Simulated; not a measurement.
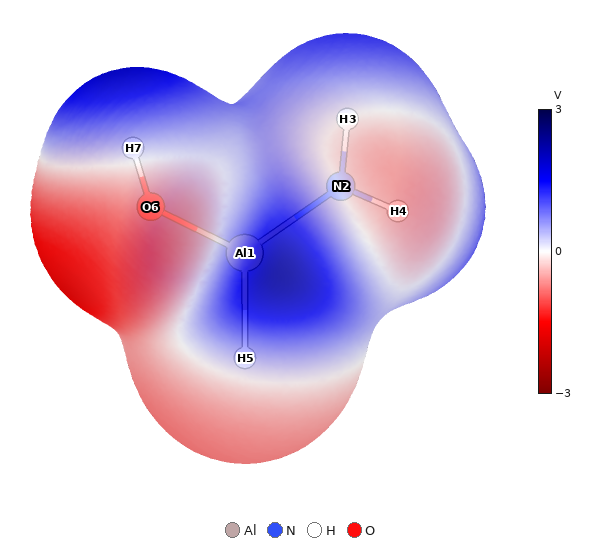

Figure. AlH4NO. The electrostatic potential painted on the density surface at 0.001 e/bohr³, seen at a tilt; the colour scale runs from red (negative) to blue (positive).

Level of theory: RHF/def2-SVP.

```yaml
atoms:
  - { symbol: Al, position_ang: [0.5485, -0.0354, 0.0075] }
  - { symbol: N, position_ang: [0.8803, -0.0769, 1.7432] }
  - { symbol: H, position_ang: [0.2158, -0.2592, 2.4705] }
  - { symbol: H, position_ang: [1.7837, 0.0829, 2.1467] }
  - { symbol: H, position_ang: [1.7032, 0.2657, -1.0087] }
  - { symbol: O, position_ang: [-0.9985, -0.3140, -0.6061] }
  - { symbol: H, position_ang: [-1.8397, -0.5099, -0.2382] }
```

> Describe the electrostatic potential map.

The most negative region (about −1.7 V) lies over O6, the most positive (about +2.2 V) over Al1. O6 is a likely acceptor of a hydrogen bond.

Timing: the run behind this (7 atoms in its input) took 7 s of wall time on one thread of Arm Neoverse V1, with a peak memory of 0.12 GiB. The host was shared with other jobs. The program was a development build.
